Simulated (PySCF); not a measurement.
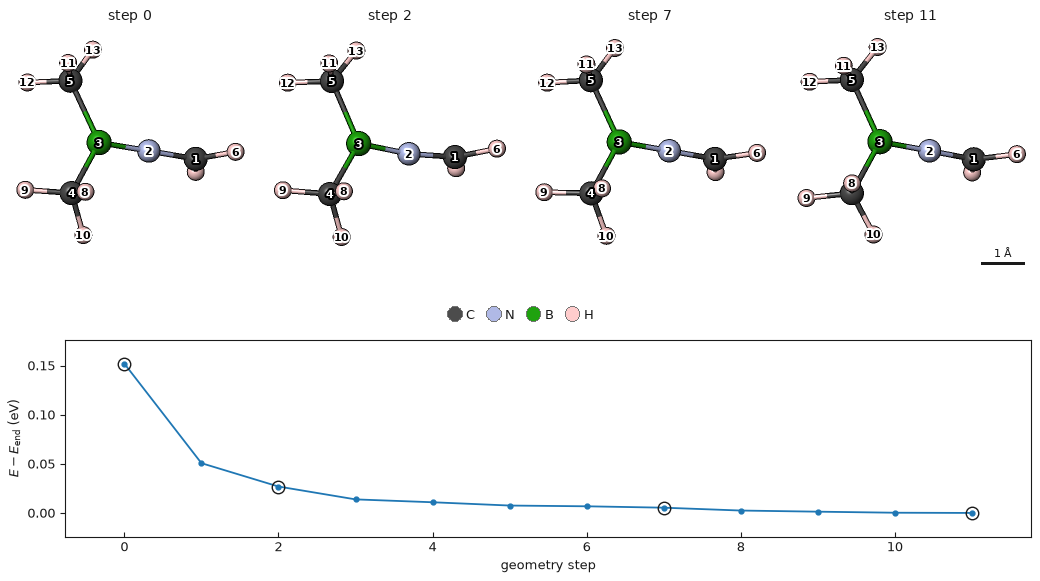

Frames of a relaxation of C3H8BN, marked on the history of the run. A ball-and-stick model, seen at a tilt.

The start comes from GFN2-xTB. Its atoms were then displaced at random by about 0.01 Å.

All numbers below come from PySCF 2.14.0, density-fitted response routines, PBE0-D3(BJ)/def2-SVP geometry optimisation, gas phase. 

Q: What happens along the run?

A: The largest move after the best rigid fit is that of an H atom, 0.37 Å. By element the largest moves are H 0.37 Å, C 0.08 Å, B 0.03 Å, N 0.03 Å. Among the contacts that change: B–C 1.551 → 1.587 Å, C–H 1.071 → 1.106 Å, C–N 1.272 → 1.244 Å, B–N 1.355 → 1.372 Å. Bond angles that change, for instance: H–C–H 119.4° → 116.0°, H–C–H 105.5° → 108.2°, H–C–H 106.1° → 108.6°. Among other motions, groups turn about B–C by about 20°. After 11 geometry steps the energy has fallen by 0.152 eV. Cost: 2.5 min on 1 thread of Intel(R) Xeon(R) Processor @ 2.50GHz, with other jobs on the host. From step 0 to 2: H atoms move most (0.09 Å), energy −0.125 eV. From step 2 to 7: an H atom moves most (0.12 Å), energy −0.022 eV. From step 7 to 11: an H atom moves most (0.26 Å), energy −0.005 eV.

```csv
step,"E − E(0), eV"
0,0.0000
1,-0.1013
2,-0.1251
3,-0.1381
4,-0.1411
5,-0.1444
6,-0.1452
7,-0.1466
8,-0.1495
9,-0.1506
10,-0.1517
11,-0.1519
```
